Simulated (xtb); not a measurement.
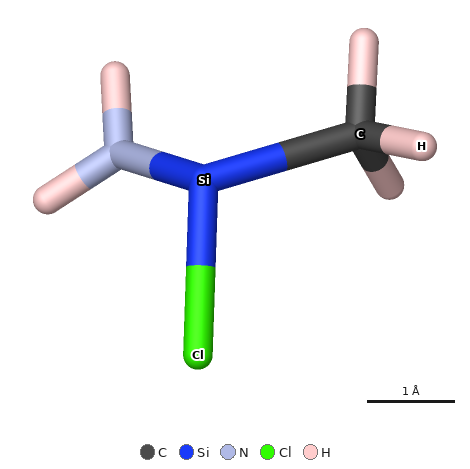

**Figure 1.** The structure as given in the input (stick view, seen at a tilt). Bond lengths as drawn: Cl–Si 2.04 Å, C–H 1.09 to 1.10 Å, C–Si 1.94 Å, H–N 1.01 Å and N–Si 1.74 Å.

**Run report: CH$_{5}$ClNSi, frequency calculation**

System: CH$_{5}$ClNSi, multiplicity 2.
Method: GFN1-xTB (xtb 6.7.1).

The geometry was optimised with GFN1-xTB.

**Input file (start.xyz)**
```
9
start
C     -0.73348     0.77219    -0.86527
Si     0.87766    -0.15836    -0.30714
N      0.64287    -0.47523     1.38565
Cl     0.96214    -1.98769    -1.20202
H     -0.71514     1.03121    -1.92611
H     -0.88331     1.70237    -0.31255
H     -1.61766     0.14784    -0.69756
H      0.42945     0.23838     2.06354
H      1.03747    -1.27070     1.86144
```

**File xtb.inp**
```
$symmetry
   desy=0.01
$end
```

Hardware: 1 thread of Intel Xeon @ 2.70GHz, 189 GiB of memory available, shared host.

Command:
```bash
xtb start.xyz --gfn 1 --hess --input xtb.inp -c 0 -u 1 --parallel 1 > out.txt 2> xtb.err
```

**Log**
```
* xtb version 6.7.1
   ID    Z sym.   atoms
    1    6 C      1
    2   14 Si     2
    3    7 N      3
    4   17 Cl     4
    5    1 H      5-9

           -------------------------------------------------
          |                Calculation Setup                |
           -------------------------------------------------

          program call               : xtb start.xyz --gfn 1 --hess --input xtb.inp -c 0 -u 1 --parallel 1
          coordinate file            : start.xyz
          omp threads                :                     1

           -------------------------------------------------
          |                 G F N 1 - x T B                 |
           -------------------------------------------------

      * Hamiltonian:
        H0-scaling (s, p, d)           1.850000    2.250000    2.000000
        zeta-weighting                 0.000000
      * Dispersion:
        s8                             2.400000
        a1                             0.630000
        a2                             5.000000
        s9                             0.000000
      * Repulsion:
        kExp                           1.500000
        rExp                           1.000000
      * Coulomb:
        alpha                          2.000000
        third order                    atomic
        anisotropic                    false
      * Halogen bond correction:
        rad-scale                      1.300000
        damping                        0.440000

          ...................................................
          :                      SETUP                      :
          :.................................................:
          :  # basis functions                  38          :
          :  # atomic orbitals                  36          :
          :  # shells                           20          :
          :  # electrons                        25          :
          :  # halogen bonds                     1          :
          :  max. iterations                   250          :
          :  Hamiltonian                  GFN1-xTB          :
          :  restarted?                      false          :
          :  GBSA solvation                  false          :
          :  PC potential                    false          :
          :  electronic temp.          300.0000000     K    :
          :  accuracy                    1.0000000          :
          :  -> integral cutoff          0.2500000E+02      :
          :  -> integral neglect         0.1000000E-07      :
          :  -> SCF convergence          0.1000000E-05 Eh   :
          :  -> wf. convergence          0.2000000E-04 e    :
          :  Broyden damping             0.4000000          :
          :  net charge                          0          :
          :  unpaired electrons                  1          :
          ...................................................

 iter      E             dE          RMSdq      gap      omega  full diag
   1    -14.2436445 -0.142436E+02  0.697E+00    4.31       0.0  T
   2    -14.2679280 -0.242835E-01  0.431E+00    4.33       1.0  T
   3    -14.2651178  0.281022E-02  0.103E+00    4.37       1.0  T
   4    -14.2703671 -0.524931E-02  0.159E-01    4.36       1.0  T
   5    -14.2704616 -0.944665E-04  0.484E-02    4.36       1.0  T
   6    -14.2704646 -0.297241E-05  0.957E-03    4.36       3.5  T
   7    -14.2704647 -0.133921E-06  0.174E-03    4.36      19.1  T
   8    -14.2704647 -0.419126E-07  0.169E-04    4.36     197.5  T
   9    -14.2704647 -0.454303E-10  0.595E-05    4.36     560.3  T

   *** convergence criteria satisfied after 9 iterations ***

         #    Occupation            Energy/Eh            Energy/eV
      -------------------------------------------------------------
         1        2.0000           -0.8936927             -24.3186
       ...           ...                  ...                  ...
         7        2.0000           -0.4983530             -13.5609
         8        2.0000           -0.4806344             -13.0787
         9        2.0000           -0.4682682             -12.7422
        10        2.0000           -0.4640691             -12.6280
        11        2.0000           -0.4380540             -11.9201
        12        2.0000           -0.4178382             -11.3700
        13        1.0000           -0.3094984              -8.4219 (HOMO)
        14                         -0.1493189              -4.0632 (LUMO)
        15                         -0.1429813              -3.8907
        16                         -0.1104410              -3.0053
        17                         -0.0930314              -2.5315
        18                         -0.0685100              -1.8643
       ...                                ...                  ...
        36                          1.1276232              30.6842
      -------------------------------------------------------------
                  HL-Gap            0.1601795 Eh            4.3587 eV
             Fermi-level           -0.2965385 Eh           -8.0692 eV

 SCC (total)                   0 d,  0 h,  0 min,  0.009 sec
 SCC setup                      ...        0 min,  0.000 sec (  0.994%)
 Dispersion                     ...        0 min,  0.000 sec (  0.370%)
 classical contributions        ...        0 min,  0.000 sec (  0.195%)
 integral evaluation            ...        0 min,  0.002 sec ( 24.797%)
 iterations                     ...        0 min,  0.003 sec ( 28.649%)
 molecular gradient             ...        0 min,  0.004 sec ( 43.162%)
 printout                       ...        0 min,  0.000 sec (  1.732%)

         :::::::::::::::::::::::::::::::::::::::::::::::::::::
         ::                     SUMMARY                     ::
         :::::::::::::::::::::::::::::::::::::::::::::::::::::
         :: total energy             -14.152279125966 Eh    ::
         :: gradient norm              0.000078349032 Eh/a0 ::
         :: HOMO-LUMO gap              4.358705907429 eV    ::
         ::.................................................::
         :: SCC energy               -14.270464746441 Eh    ::
         :: -> electrostatic           0.019236846567 Eh    ::
         :: repulsion energy           0.121382048344 Eh    ::
         :: dispersion energy         -0.003196427868 Eh    ::
         :: halogen bond corr.         0.000000000000 Eh    ::
         :: add. restraining           0.000000000000 Eh    ::
         :: total charge               0.000000000000 e     ::
         :::::::::::::::::::::::::::::::::::::::::::::::::::::

           -------------------------------------------------
          |                Numerical Hessian                |
           -------------------------------------------------
step length          :   0.00500
SCC accuracy         :   0.30000
Hessian scale factor :   1.00000
frozen atoms in %    :   0.00000    0
RMS gradient         :   0.00008
estimated CPU  time      0.01 min

writing file <hessian>.

 projected vibrational frequencies (cm⁻¹)
eigval :       -0.00    -0.00    -0.00    -0.00     0.00     0.00
eigval :      131.73   151.58   177.30   240.19   265.97   512.06
eigval :      531.94   594.84   642.46   689.78   707.26   786.24
eigval :     1294.03  1440.23  1451.66  1516.22  2969.17  3015.12
eigval :     3029.87  3474.04  3529.62
           -------------------------------------------------
          |                Property Printout                |
           -------------------------------------------------

    * Orbital Energies and Occupations

         #    Occupation            Energy/Eh            Energy/eV
      -------------------------------------------------------------
         1        2.0000           -0.8936927             -24.3186
         2        2.0000           -0.7333152             -19.9545
         3        2.0000           -0.6072594             -16.5244
         4        2.0000           -0.5569060             -15.1542
         5        2.0000           -0.5404222             -14.7056
         6        2.0000           -0.5004328             -13.6175
         7        2.0000           -0.4983535             -13.5609
         8        2.0000           -0.4806343             -13.0787
         9        2.0000           -0.4682682             -12.7422
        10        2.0000           -0.4640690             -12.6280
        11        2.0000           -0.4380541             -11.9201
        12        2.0000           -0.4178376             -11.3699
        13        1.0000           -0.3094980              -8.4219 (HOMO)
        14                         -0.1493185              -4.0632 (LUMO)
        15                         -0.1429810              -3.8907
        16                         -0.1104410              -3.0053
        17                         -0.0930311              -2.5315
        18                         -0.0685100              -1.8643
        19                         -0.0562967              -1.5319
        20                         -0.0494692              -1.3461
        21                         -0.0373158              -1.0154
        22                         -0.0254857              -0.6935
        23                         -0.0228618              -0.6221
        24                         -0.0051433              -0.1400
       ...                                ...                  ...
        36                          1.1276239              30.6842
      -------------------------------------------------------------
                  HL-Gap            0.1601795 Eh            4.3587 eV
             Fermi-level           -0.2965380 Eh           -8.0692 eV

  Mulliken/CM5 charges         n(s)   n(p)   n(d)
     1C    -0.16514 -0.27592   1.016  3.149  0.000
     2Si    0.27181  0.20261   1.320  1.622  0.786
     3N    -0.48030 -0.89311   1.437  4.043  0.000
     4Cl   -0.13662 -0.09078   1.894  5.241  0.002
     5H     0.03082  0.08422   0.969  0.000  0.000
     6H     0.03133  0.08532   0.969  0.000  0.000
     7H     0.04362  0.09782   0.956  0.000  0.000
     8H     0.20050  0.39309   0.800  0.000  0.000
     9H     0.20397  0.39676   0.796  0.000  0.000

Wiberg/Mayer (AO) data.
largest (>0.10) Wiberg bond orders for each atom

 ---------------------------------------------------------------------------
     #   Z sym  total        # sym  WBO       # sym  WBO       # sym  WBO
 ---------------------------------------------------------------------------
     1   6 C    3.953 --     2 Si   1.022     5 H    0.957     6 H    0.957
                             7 H    0.945
     2  14 Si   3.918 --     4 Cl   1.366     3 N    1.321     1 C    1.022
     3   7 N    3.220 --     2 Si   1.321     8 H    0.922     9 H    0.917
     4  17 Cl   1.445 --     2 Si   1.366
     5   1 H    1.011 --     1 C    0.957
     6   1 H    1.010 --     1 C    0.957
     7   1 H    1.004 --     1 C    0.945
     8   1 H    0.969 --     3 N    0.922
     9   1 H    0.968 --     3 N    0.917
 ---------------------------------------------------------------------------

Topologies differ in total number of bonds
Writing topology from bond orders to xtbtopo.mol

 dipole moment from electron density (au)
     X       Y       Z
  -0.0518   0.6227   0.8443  total (Debye):    2.670

           -------------------------------------------------
          |               Frequency Printout                |
           -------------------------------------------------
 projected vibrational frequencies (cm⁻¹)
eigval :       -0.00    -0.00    -0.00    -0.00     0.00     0.00
eigval :      131.73   151.58   177.30   240.19   265.97   512.06
eigval :      531.94   594.84   642.46   689.78   707.26   786.24
eigval :     1294.03  1440.23  1451.66  1516.22  2969.17  3015.12
eigval :     3029.87  3474.04  3529.62
 reduced masses (amu)
   1: 29.24   2: 21.06   3: 16.02   4: 31.18   5: 20.48   6: 13.98   7:  1.78   8: 15.42
   9: 14.43  10: 18.58  11:  4.82  12: 20.12  13: 10.60  14:  9.68  15: 12.05  16:  4.63
  17:  4.62  18: 17.93  19:  2.83  20:  1.59  21:  1.61  22:  2.21  23:  1.45  24:  1.81
  25:  1.98  26:  1.57  27:  2.10
Molecule has no symmetry elements
It seems to be the C1 point group
 IR intensities (km·mol⁻¹)
   1:  0.33   2:  0.74   3:  0.84   4:  1.22   5:  0.30   6:  0.32   7:  0.07   8:  2.67
   9:  3.45  10: 11.30  11: 14.97  12: 77.44  13:236.98  14: 42.52  15:240.82  16:144.41
  17:134.42  18:225.03  19: 17.07  20:  4.86  21:  3.32  22:110.96  23: 13.13  24: 13.65
  25: 16.46  26:  9.21  27:  0.07
 Raman intensities (Ä⁴*amu⁻¹)
   1:  0.00   2:  0.00   3:  0.00   4:  0.00   5:  0.00   6:  0.00   7:  0.00   8:  0.00
   9:  0.00  10:  0.00  11:  0.00  12:  0.00  13:  0.00  14:  0.00  15:  0.00  16:  0.00
  17:  0.00  18:  0.00  19:  0.00  20:  0.00  21:  0.00  22:  0.00  23:  0.00  24:  0.00
  25:  0.00  26:  0.00  27:  0.00
 output can be read by thermo (or use thermo option).
 writing <g98.out> molden fake output.
 recommended (thermochemical) frequency scaling factor: 1.0
           -------------------------------------------------
          |             Thermodynamic Functions             |
           -------------------------------------------------

c1  symmetry found (for desy threshold:  0.10E-01) used in thermo

          ...................................................
          :                      SETUP                      :
          :.................................................:
          :  # frequencies                          21      :
          :  # imaginary freq.                       0      :
          :  linear?                             false      :
          :  only rotor calc.                    false      :
          :  symmetry                               c1      :
          :  rotational number                       1      :
          :  scaling factor                  1.0000000      :
          :  rotor cutoff                   50.0000000 cm⁻¹ :
          :  imag. cutoff                  -20.0000000 cm⁻¹ :
          :.................................................:

    mode    ω/cm⁻¹     T·S(HO)/kcal·mol⁻¹    T·S(FR)/kcal·mol⁻¹   T·S(vib)
   ------------------------------------------------------------------------
       1    131.73    -0.87079 ( 97.97%)    -0.76932 (  2.03%)    -0.86873
       2    151.58    -0.79079 ( 98.83%)    -0.72778 (  1.17%)    -0.79005
       3    177.30    -0.70263 ( 99.37%)    -0.68137 (  0.63%)    -0.70250
       4    240.19    -0.53710 ( 99.81%)    -0.59149 (  0.19%)    -0.53721
       5    265.97    -0.48368 ( 99.88%)    -0.56130 (  0.12%)    -0.48378
   ------------------------------------------------------------------------

   temp. (K)  partition function   enthalpy   heat capacity  entropy
                                   cal/mol     cal/K/mol   cal/K/mol   J/K/mol
 298.15  VIB   20.8                 2468.363     16.300     14.300
         ROT  0.127E+06              888.752      2.981     26.331
         INT  0.264E+07             3357.115     19.281     40.632
         TR   0.890E+27             1481.254      4.968     39.534
         TOT                        4838.3693    24.2492    80.1663   335.4159

       T/K    H(0)-H(T)+PV         H(T)/Eh          T*S/Eh         G(T)/Eh
   ------------------------------------------------------------------------
    298.15    0.771043E-02    0.695656E-01    0.380896E-01    0.314760E-01
   ------------------------------------------------------------------------

         :::::::::::::::::::::::::::::::::::::::::::::::::::::
         ::                  THERMODYNAMIC                  ::
         :::::::::::::::::::::::::::::::::::::::::::::::::::::
         :: total free energy         -14.120803124312 Eh   ::
         ::.................................................::
         :: total energy              -14.152279125985 Eh   ::
         :: zero point energy           0.061855176410 Eh   ::
         :: G(RRHO) w/o ZPVE           -0.030379174737 Eh   ::
         :: G(RRHO) contrib.            0.031476001673 Eh   ::
         :::::::::::::::::::::::::::::::::::::::::::::::::::::

           -------------------------------------------------
          | TOTAL ENERGY              -14.152279125985 Eh   |
          | TOTAL ENTHALPY            -14.082713517374 Eh   |
          | TOTAL FREE ENERGY         -14.120803124312 Eh   |
          | GRADIENT NORM               0.000078443707 Eh/α |
          | HOMO-LUMO GAP               4.358706171833 eV   |
           -------------------------------------------------

------------------------------------------------------------------------
------------------------------------------------------------------------
 total:
 *  cpu-time:     0 d,  0 h,  0 min,  0.452 sec
 * ratio c/w:     0.988 speedup
 SCF:
 *  cpu-time:     0 d,  0 h,  0 min,  0.009 sec
 * ratio c/w:     0.976 speedup
 analytical hessian:
 *  cpu-time:     0 d,  0 h,  0 min,  0.430 sec
 * ratio c/w:     0.989 speedup
```

**File vibspectrum**
```
$vibrational spectrum
#  mode     symmetry     wave number   IR intensity    selection rules
#                         cm**(-1)      (km*mol⁻¹)        IR
     1                      -0.00         0.00000          -
     2                      -0.00         0.00000          -
     3                      -0.00         0.00000          -
     4                      -0.00         0.00000          -
     5                       0.00         0.00000          -
     6                       0.00         0.00000          -
     7        a            131.73         0.06870         YES
     8        a            151.58         2.67236         YES
     9        a            177.30         3.44579         YES
    10        a            240.19        11.29597         YES
    11        a            265.97        14.97234         YES
    12        a            512.06        77.44122         YES
    13        a            531.94       236.98129         YES
    14        a            594.84        42.51718         YES
    15        a            642.46       240.82434         YES
    16        a            689.78       144.41073         YES
    17        a            707.26       134.41770         YES
    18        a            786.24       225.02676         YES
    19        a           1294.03        17.06950         YES
    20        a           1440.23         4.85626         YES
    21        a           1451.66         3.32499         YES
    22        a           1516.22       110.96392         YES
    23        a           2969.17        13.12669         YES
    24        a           3015.12        13.65046         YES
    25        a           3029.87        16.45706         YES
    26        a           3474.04         9.21444         YES
    27        a           3529.62         0.07361         YES
$end
```

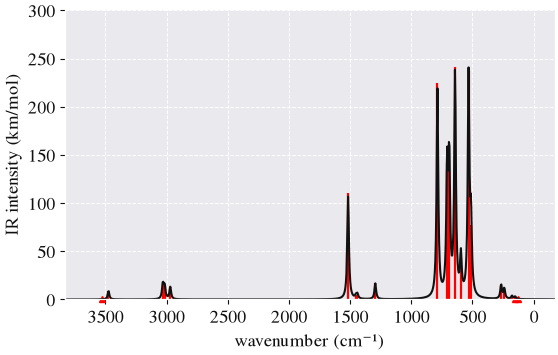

**Figure 2.** Harmonic infrared spectrum, unscaled: sticks (degenerate modes added up, dark ones marked on the axis) with a Lorentzian envelope of 16 cm⁻¹ full width, scaled to the tallest stick. 21 modes from 132 to 3530 cm⁻¹, none imaginary. The strongest line is at 642 cm⁻¹ (241 km/mol).

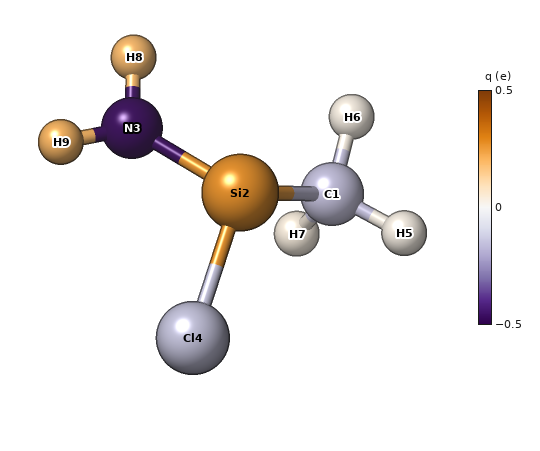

**Figure 3.** Mulliken charges, as the colour of each atom (ball-and-stick view, seen at a tilt; atoms are numbered from 1 in the order of the input). By element: C −0.17, Si +0.27, N −0.48, Cl −0.14 and H +0.03 to +0.20 e.

**Summary**

- outcome: converged
- electrons treated: 25
- total energy: −14.152279 hartree
- dispersion energy: −0.003196 hartree
- basis functions: 38
- zero-point energy: 0.061855 hartree
- dipole moment: 2.67 D
- wavenumbers, lowest and highest: 132 and 3530 cm⁻¹
- peak memory: 0.07 GiB

**Notes**

Settings chosen away from the usual ones: method = gfn1-xtb; task = frequencies; x = {"symmetry_threshold": 0.01}; geo = {"prev": "A"}. The record of the run, not the program, notes: no spin polarisation: high-spin states lie too high.
